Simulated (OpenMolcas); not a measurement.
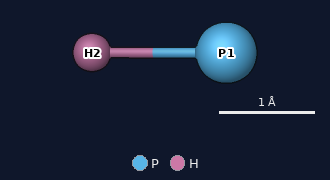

*The structure (ball-and-stick view, seen at a tilt; atoms are numbered from 1 in the order of the input).*

Bond lengths as drawn: H–P 1.43 Å.

# Single-point calculation of PH (charge +1)

PH, charge +1, multiplicity 2, computed with HF/pcseg-0, UHF (OpenMolcas 26.06).

The geometry is that of the parent species in another charge or spin state. The geometry comes from this level: PBE0-D4/def2-TZVP.

**Input file**
```
&GATEWAY
BasLib = $CurrDir
Coord
2
angstrom
P        0.000000       0.000000      -0.014610
H        0.000000       0.000000       1.413680
Basis = pcseg-0
Group = NoSym
&SEWARD
&SCF
UHF
Charge = 1
Spin = 2
Scramble = 0.25
PrOrbitals = 1 1
```

Machine: 1 thread of AMD EPYC 7571, 12 GiB of memory available, shared host.

Launched with:
```bash
export MOLCAS_MEM=1860
pymolcas step1.inp > step1.log
```

**The program's output**
```
--- Start Module: gateway ---

                                              &GATEWAY

                       available to each process: 1.9 GB of memory, 1 thread

 Basis Set     1 Label: P.PCSEG-0
 Basis set is read from library:.
 basistype.tbl is not found

 Basis Set     2 Label: H.PCSEG-0
 Basis set is read from library:.
 basistype.tbl is not found

++    Symmetry information:
      ---------------------

                    Character Table for C1

                             E
                    a        1  x, y, xy, Rz, z, xz, Ry, yz, Rx, I
--

++    Basis set information:
      ----------------------

      Basis set label: P.PCSEG-0.........

      Electronic valence basis set:
      ------------------
      Associated Effective Charge  15.000000 au
      Associated Actual Charge     15.000000 au
      Nuclear Model: Point charge

      Shell  nPrim  nBasis  Cartesian Spherical Contaminant
         s       9       4        X
         p       6       3        X

      Basis set label: H.PCSEG-0.........

      Electronic valence basis set:
      ------------------
      Associated Effective Charge   1.000000 au
      Associated Actual Charge      1.000000 au
      Nuclear Model: Point charge

      Shell  nPrim  nBasis  Cartesian Spherical Contaminant
         s       3       2        X
--

++    Molecular structure info:
      -------------------------

                    ************************************************
                    **** Cartesian Coordinates / bohr, angstrom ****
                    ************************************************

     Center  Label                x              y              z                     x              y              z
        1      P1               0.000000       0.000000      -0.027609              0.000000       0.000000      -0.014610
        2      H2               0.000000       0.000000       2.671468              0.000000       0.000000       1.413680
--

            Nuclear Potential Energy              5.55745553 au

--- Stop Module: gateway /rc=_RC_ALL_IS_WELL_ ---

--- Start Module: seward ---

                                              &SEWARD

                       available to each process: 1.9 GB of memory, 1 thread

               SEWARD will generate:
                  Multipole Moment integrals up to order  2
                  Kinetic Energy integrals
                  Nuclear Attraction integrals (point charge)
                  One-Electron Hamiltonian integrals
                  Velocity integrals
                  Orbital angular momentum around (  0.0000   0.0000   0.0574 )
                  Velocity quadrupole around (  0.0000   0.0000   0.0574 )
                  Two-Electron Repulsion integrals

                   Integrals are discarded if absolute value <: 1.00E-14
                   Integral cutoff threshold is set to       <: 1.00E-16

            Nuclear Potential Energy              5.55745553 au

      Basis set specifications :
      Symmetry species         a
      Basis functions           15

--- Stop Module: seward /rc=_RC_ALL_IS_WELL_ ---
--- Module seward spent 1 second ---

--- Start Module: scf ---

                                                &SCF

                       available to each process: 1.9 GB of memory, 1 thread

++    Input section:
      --------------

      Header of the integral files:

      Cartesian coordinates in angstrom:
      -----------------------------------------------------
      No.  Label        X            Y            Z
      -----------------------------------------------------
       1   P1         0.00000000   0.00000000  -0.01461000
       2   H2         0.00000000   0.00000000   1.41368000
      -----------------------------------------------------
      Nuclear repulsion energy =    5.55745553
--

++    Orbital specifications:
      -----------------------

      Symmetry species               1
                                     a
      Frozen orbitals                0
      Start temperature = 0.500
      End temperature   = 0.010
      Temperature Factor= 0.460
      Deleted orbitals               0
      Total number of orbitals      15
      Number of basis functions     15
--

      Molecular charge                           1.000

++    Optimization specifications:
      ----------------------------

      SCF Algorithm: Conventional USCF
      D(i)-D(i-1) density differences are used
      Number of density matrices in core                 5
      Maximum number of NDDO SCF iterations            400
      Maximum number of HF SCF iterations              400
      Threshold for SCF energy change             1.00E-09
      Threshold for density matrix                1.00E-04
      Threshold for Fock matrix                   1.50E-04
      Threshold for linear dependence             1.00E-09
      Threshold at which DIIS is turned on        1.50E-01
      Maximum depth in the DIIS procedure                5
      Maximum depth in the BFGS Hessian update          30
      Threshold at which QNR/C2DIIS is turned on  7.50E-02
      Threshold for Norm(delta) (QNR/C2DIIS)      1.00E-03
      All orbitals punched on: UHFORB
--

      Input vectors read from INPORB
      Orbital file label: *Guess orbitals
      Start orbitals are scrambled in order to introduce symmetry breaking

++ Convergence information
                               UHF SCF        iterations: Energy and convergence statistics

Iter     Tot. SCF        One-elec.       Two-elec.     Energy      Max Dij or  Max Fij      DNorm      TNorm      AccCon     Time
         Energy          Energy          Energy        Change      Delta Norm                                                in Sec.
   1  -339.034854804  -472.388312708   127.796002375   0.00E+00    2.85E-01*   1.66E+01*    5.91E+00   6.06E+01   None         0.
   2  -339.305608530  -475.043934125   130.180870065  -2.71E-01*   2.60E-01*   4.07E-01*    4.66E+00   6.12E+01   EDIIS        0.
   3  -340.154446001  -476.367504357   130.655602826  -8.49E-01*   1.45E-01*   5.62E-02*    4.15E+00   6.13E+01   EDIIS        0.
   4  -340.340463715  -476.247816105   130.349896861  -1.86E-01*   1.13E-01*   2.48E-02*    9.58E-01   6.12E+01   EDIIS        0.
   5  -340.452468836  -476.424726415   130.414802049  -1.12E-01*   1.14E-01*   2.33E-02*    6.44E-01   6.13E+01   EDIIS        0.
   6  -340.474064844  -476.533601701   130.502081328  -2.16E-02*   8.82E-02*   2.09E-02*    2.05E-01   6.13E+01   EDIIS        0.
   7  -340.476119695  -476.544408859   130.510833634  -2.05E-03*   6.41E-02*   1.53E-02*    1.09E-01   6.13E+01   EDIIS        0.

       Fermi aufbau procedure completed!
      nOcc(alpha)=    8
      nOcc(beta) =    7

   8  -340.477136105  -476.546802692   130.512211058  -1.02E-03*   4.58E-03*   3.72E-02*    7.46E-02   6.13E+01   c2DIIS       0.
   9  -340.478177166  -476.553286373   130.517653678  -1.04E-03*   5.83E-03*   1.09E-03*    2.47E-02   6.13E+01   QNRc2DIIS    0.
  10  -340.478187412  -476.548634294   130.512991353  -1.02E-05*   8.82E-03*   4.93E-04*    1.19E-02   6.13E+01   QNRc2DIIS    0.
  11  -340.478193590  -476.548226982   130.512577862  -6.18E-06*   3.34E-03*   3.14E-04*    1.52E-02   6.13E+01   QNRc2DIIS    0.
  12  -340.478194854  -476.548147606   130.512497223  -1.26E-06*   6.56E-03*   3.03E-04*    4.39E-03   6.13E+01   QNRc2DIIS    0.
  13  -340.478195422  -476.547891349   130.512240397  -5.68E-07*   1.98E-03*   3.73E-04*    8.97E-03   6.13E+01   QNRc2DIIS    0.
  14  -340.478196999  -476.548196620   130.512544091  -1.58E-06*   1.66E-02*   3.46E-04*    3.04E-03   6.13E+01   QNRc2DIIS    0.
  15  -340.478202003  -476.549932536   130.514275004  -5.00E-06*   8.60E-03*   4.60E-04*    2.05E-02   6.13E+01   QNRc2DIIS    0.
  16  -340.478204485  -476.549786383   130.514126369  -2.48E-06*   5.65E-02*   4.48E-04*    9.70E-03   6.13E+01   QNRc2DIIS    0.
  17  -340.478215197  -476.548587715   130.512916989  -1.07E-05*   6.26E-03*   1.97E-04*    6.46E-02   6.13E+01   QNRc2DIIS    0.
  18  -340.478215656  -476.548565880   130.512894694  -4.59E-07*   2.04E-03*   1.29E-04     7.48E-03   6.13E+01   QNRc2DIIS    0.
  19  -340.478215867  -476.548744111   130.513072714  -2.11E-07*   1.86E-04    2.51E-05     2.77E-03   6.13E+01   QNRc2DIIS    0.
  20  -340.478215873  -476.548720056   130.513048654  -5.54E-09*   1.82E-04    1.89E-05     2.90E-04   6.13E+01   QNRc2DIIS    0.
  21  -340.478215876  -476.548696448   130.513025043  -2.87E-09*   2.72E-05    2.80E-06     3.27E-04   6.13E+01   QNRc2DIIS    0.
  22  -340.478215876  -476.548694048   130.513022643  -1.44E-10    4.44E-05    2.54E-06     3.83E-05   6.13E+01   QNRc2DIIS    0.

       Convergence after  22 Iterations
--

 *****************************************************************************************************************************
 *                                             SCF/KS-DFT Program, Final results                                             *
 *                                                       Final Results                                                       *
 *****************************************************************************************************************************

::    Total SCF energy                               -340.4782158757
      One-electron energy                            -476.5486940485
      Two-electron energy                             130.5130226433
      Nuclear repulsion energy                          5.5574555295
      Kinetic energy (interpolated)                   341.0267992449
      Virial theorem                                    0.9983913775
      Total spin, S(S+1)                                0.7528421883
      Total spin, S                                     0.5014200858
      Max non-diagonal density matrix element           0.0000232212
      Max non-diagonal Fock matrix element              0.0000036088

      All orbitals with orbital energies smaller than  E(LUMO)+0.5 are printed

++    Molecular orbitals:
      -------------------

      Title: UHF orbitals (alpha)

      Molecular orbitals for symmetry species 1: a

          Orbital            1         2         3         4         5         6         7         8         9        10
          Energy          -80.3158   -7.8070   -5.8258   -5.8096   -5.8093   -1.1511   -0.7764   -0.7079   -0.3431   -0.0892
          Occ. No.          1.0000    1.0000    1.0000    1.0000    1.0000    1.0000    1.0000    1.0000    0.0000    0.0000

          Orbital           11
          Energy            0.1480
          Occ. No.          0.0000

--

      All orbitals with orbital energies smaller than  E(LUMO)+0.5 are printed

++    Molecular orbitals:
      -------------------

      Title: UHF orbitals (beta)

      Molecular orbitals for symmetry species 1: a

          Orbital            1         2         3         4         5         6         7         8         9        10
          Energy          -80.3066   -7.7975   -5.8055   -5.8032   -5.7852   -1.0713   -0.7505   -0.3169   -0.2695   -0.0770
          Occ. No.          1.0000    1.0000    1.0000    1.0000    1.0000    1.0000    1.0000    0.0000    0.0000    0.0000

          Orbital           11
          Energy            0.1718
          Occ. No.          0.0000

--

++    Molecular charges:
      ------------------

      Mulliken charges per centre and basis function type
      ---------------------------------------------------

                            P1                      H2
                     alpha        beta       alpha        beta
      1s           2.9814      2.9496      0.3955      0.4722
      2px          1.6117      1.0000      0.0000      0.0000
      2pz          1.6231      1.5782      0.0000      0.0000
      2py          1.3883      1.0000      0.0000      0.0000
      Total        7.6045      6.5278      0.3955      0.4722
      Total             14.1323                  0.8677

      Charge            0.8677                  0.1323

      Total electronic charge=   15.000000

      Total            charge=    1.000000
--

++    Molecular orbitals:
      -------------------

      Title: Natural orbitals

      Molecular orbitals for symmetry species 1: a

          Orbital            1         2         3         4         5         6         7         8         9        10
          Energy          -80.3111   -7.8007   -5.8059   -5.8076   -5.8055   -0.8285   -1.0473   -0.4841    0.0125    0.6855
          Occ. No.          2.0000    2.0000    2.0000    2.0000    2.0000    2.0000    1.9986    1.0000    0.0014    0.0000

          Orbital           11        12        13        14        15
          Energy            0.6189   -0.1531    0.1714    0.4232    0.4433
          Occ. No.          0.0000    0.0000    0.0000    0.0000    0.0000

--

++    Molecular properties:
      ---------------------

      Charge (e):
                      =    1.0000
      Dipole Moment (debye):
      Origin of the operator (angstrom)=    0.0000    0.0000    0.0304
                   X=  2.9068E-06               Y=  6.0180E-06               Z=  1.6322E+00           Total=  1.6322E+00
      Center of Charge (angstrom)
                     X=    0.00000061               Y=    0.00000125               Z=    0.37021865
      Quadrupole Moment (debye*angstrom):
      Origin of the operator (angstrom)=    0.0000    0.0000    0.0304
                  XX= -1.0460E+01              XY= -1.4794E+00              XZ= -1.6427E-06              YY= -9.7818E+00
                  YZ= -7.6496E-06              ZZ= -1.1214E+01
      In traceless form (debye*angstrom)
                  XX=  3.8090E-02              XY= -2.2191E+00              XZ= -2.4640E-06              YY=  1.0549E+00
                  YZ= -1.1474E-05              ZZ= -1.0930E+00
--

--- Stop Module: scf /rc=_RC_ALL_IS_WELL_ ---
--- Module scf spent 2 seconds ---

.##################.
.# Happy landing! #.
.##################.

    Timing: Wall=4.78 User=3.43 System=1.27
```

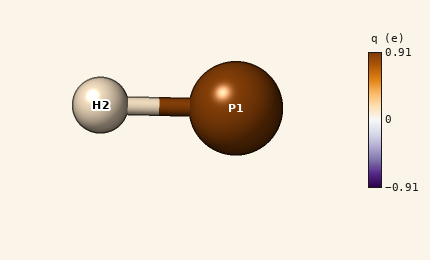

*Mulliken charges, as the colour of each atom (ball-and-stick view, seen at a tilt; atoms are numbered from 1 in the order of the input).*

By element: P +0.87 and H +0.13 e.

**Key numbers**

- outcome: converged
- total energy: −340.478216 hartree
- basis functions: 15
- ⟨S²⟩: 0.753
- wall time: 5.4 s
- peak memory: 0.37 GiB
